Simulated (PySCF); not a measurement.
C6H12N2OSi (SMILES CN(C)Cc1cnoc1[SiH3])

```yaml
atoms:
  - { symbol: C, position_ang: [0.9564, 1.1512, -1.1182] }
  - { symbol: N, position_ang: [0.8766, 0.5022, 0.1751] }
  - { symbol: C, position_ang: [1.9842, 0.8972, 1.0201] }
  - { symbol: C, position_ang: [0.7802, -0.9437, 0.0230] }
  - { symbol: C, position_ang: [-0.6112, -1.2867, -0.3775] }
  - { symbol: C, position_ang: [-1.1331, -2.3181, -1.1853] }
  - { symbol: N, position_ang: [-2.4350, -2.2325, -1.2572] }
  - { symbol: O, position_ang: [-2.8048, -1.1606, -0.5159] }
  - { symbol: C, position_ang: [-1.7225, -0.5835, 0.0192] }
  - { symbol: Si, position_ang: [-1.8207, 0.9409, 1.1074] }
  - { symbol: H, position_ang: [0.1062, 0.8486, -1.7270] }
  - { symbol: H, position_ang: [0.9204, 2.2306, -0.9821] }
  - { symbol: H, position_ang: [1.8827, 0.8948, -1.6552] }
  - { symbol: H, position_ang: [1.9704, 1.9796, 1.1368] }
  - { symbol: H, position_ang: [2.9596, 0.6012, 0.6053] }
  - { symbol: H, position_ang: [1.8706, 0.4442, 2.0036] }
  - { symbol: H, position_ang: [1.5057, -1.3381, -0.7090] }
  - { symbol: H, position_ang: [0.9964, -1.4080, 0.9913] }
  - { symbol: H, position_ang: [-0.6154, -3.1004, -1.7033] }
  - { symbol: H, position_ang: [-1.4385, 2.1308, 0.3535] }
  - { symbol: H, position_ang: [-3.2326, 1.0513, 1.4961] }
  - { symbol: H, position_ang: [-1.0060, 0.7182, 2.2985] }
```

Geometry: GFN2-xTB.

All numbers below come from PBE0/pcSseg-1, SCF density, gas phase, non-relativistic (PySCF).

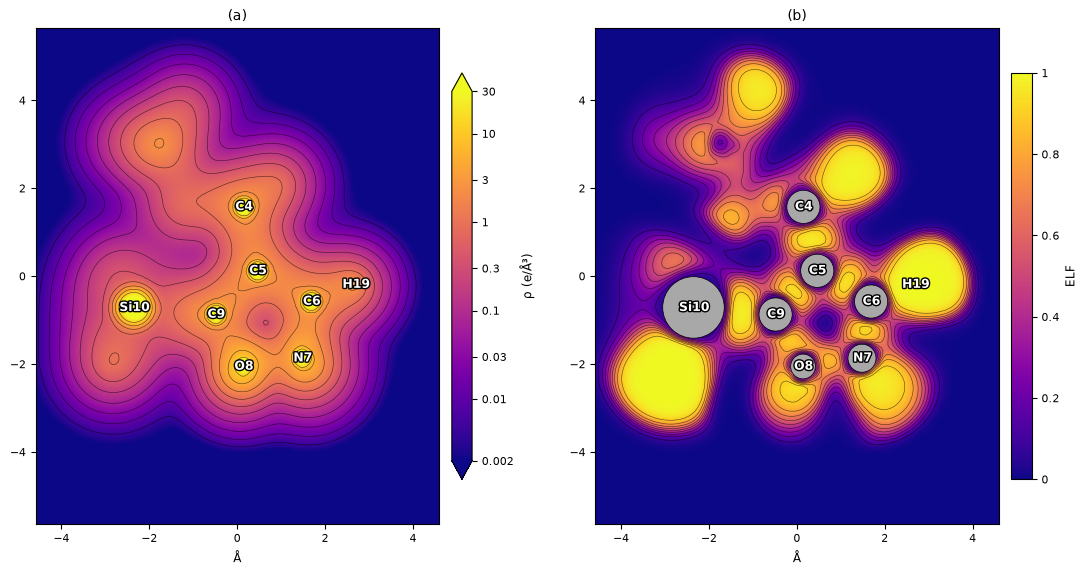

Figure 1. (a) total electron density; (b) electron localisation function on the plane of atoms N7, O8 and C9. Grey discs cover the atomic cores in the ELF map.

### What does the map show?

- The plane passes through C, N, O, Si and H nuclei.
- C–N (1.31 Å): the density is about 2.7 e/Å³ at the midpoint; the ELF peaks at about 0.90 between the atoms, as expected for localised, covalent bonding.
- C–O (1.34 Å): ρ at the midpoint is about 2.5 e/Å³; the ELF peaks at about 0.90 between the atoms; a polar covalent bond.
- N–O (1.35 Å): ρ is about 2.5 e/Å³ halfway; the ELF peaks at about 0.85 between the atoms (a covalent bond).
- C–C (1.37 Å): the density is about 2.2 e/Å³ at the midpoint; the ELF peaks at about 0.95 between the atoms: a covalent bond.
- C–Si (1.88 Å): ρ at the midpoint is about 0.93 e/Å³; the ELF peaks at about 1 between the atoms; a covalent bond.
- The ELF also peaks beside O8 and N7, away from the bonds: lone-pair regions.

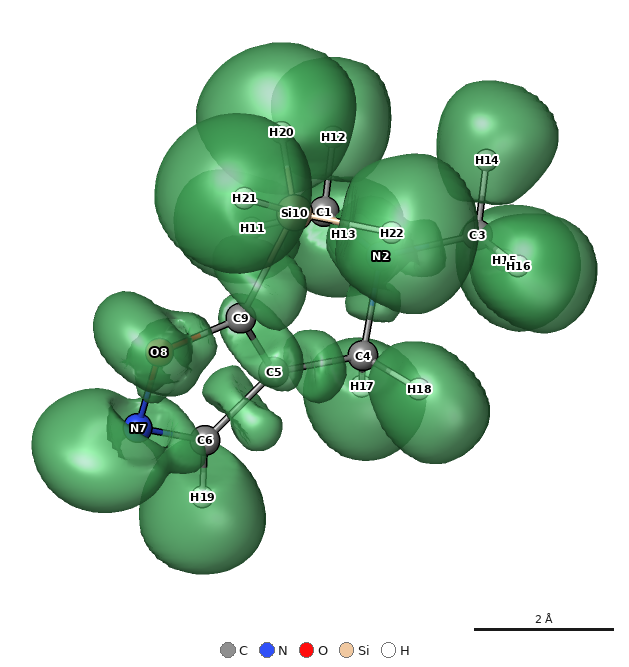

Figure 2. Isosurface of the ELF at 0.75 (green), seen at an oblique angle. Core shells and regions of very low density are left out.

### Identify the bonds, lone pairs and shells in this picture.

The surface consists of three regions between bonded C–C atoms (shared pairs), one region between bonded C–Si atoms (shared pairs), twelve regions around hydrogen nuclei, two regions on N in which the atom's valence shell and bonds are merged and one region on O in which the atom's valence shell and bonds are merged.

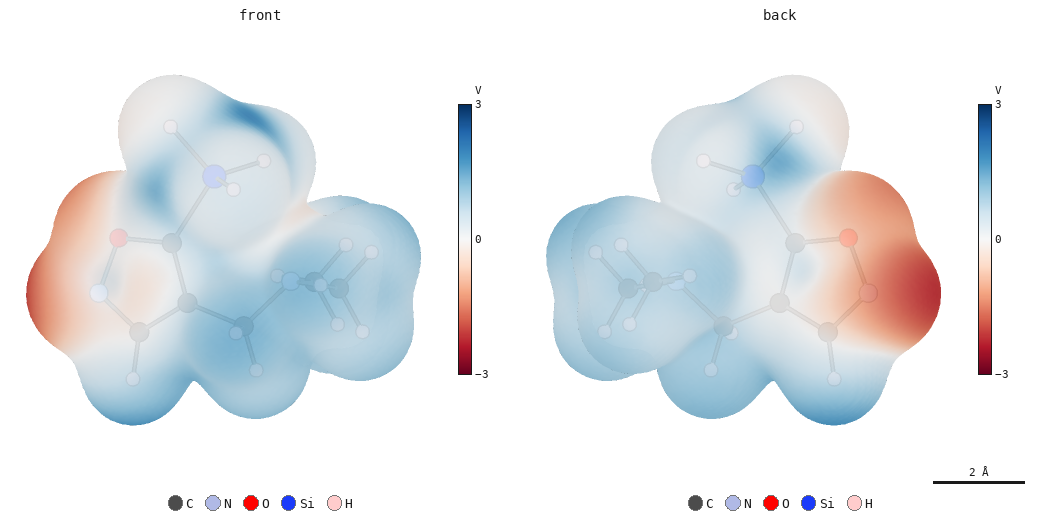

Figure 3. The electrostatic potential painted on the density surface at 0.004 e/bohr³, seen from the front and from behind; the colour scale runs from red (negative) to blue (positive).

### Describe the electrostatic potential map.

The most negative region (about −2.2 V, or −51 kcal/mol for a unit charge) lies over N7, the most positive (about +1.8 V, or +42 kcal/mol for a unit charge) over Si10 and H19. N7 is a likely acceptor of a hydrogen bond.

Run time: the PBE0/pcSseg-1 NMR shielding run behind this (22 atoms in its input) took 1.8 min on one thread of Arm Neoverse V1, with a peak memory of 1.1 GiB. The host was shared with other jobs.
